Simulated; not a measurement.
# Bands of Zr₂CO₂ along high-symmetry lines

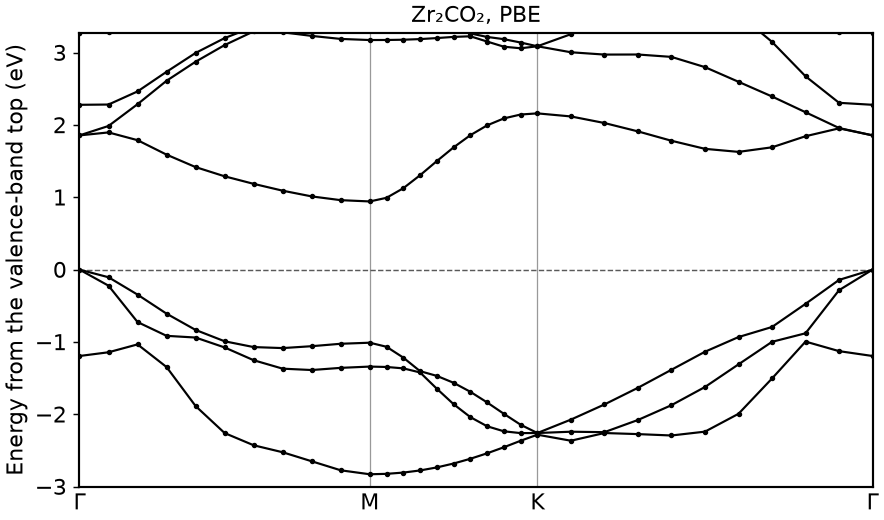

A single layer of Zr₂CO₂ with a hexagonal cell, 4.6 Å from its lowest to its highest nuclei; a = 3.292 Å in the plane. The bands below were computed with PBE (a plane-wave cutoff of 420 eV and 6 × 6 × 1 k-points). Dots are the computed points. Zero is the top of the valence band.

Along this path the valence-band top lies at Γ and the conduction-band bottom at M. The gap between them is 0.94 eV and indirect; the smallest vertical gap is 1.86 eV, at Γ. The top valence bands (3 of them) reach down to −2.8 eV. PBE as a rule gives too small a gap, so the measured one is probably larger.

| point | highest filled (eV) | lowest empty (eV) | difference (eV) |
| --- | --- | --- | --- |
| Γ | 0.00 | 1.86 | 1.86 |
| M | −1.01 | 0.94 | 1.95 |
| K | −2.26 | 2.16 | 4.42 |

Cost of the run (SCF and bands, PBE, Zr2CO2, 5 atoms, k-mesh 6×6×1, cutoff 420 eV): 1.9 s of wall time on 8 threads of Arm Neoverse V1, shared host.
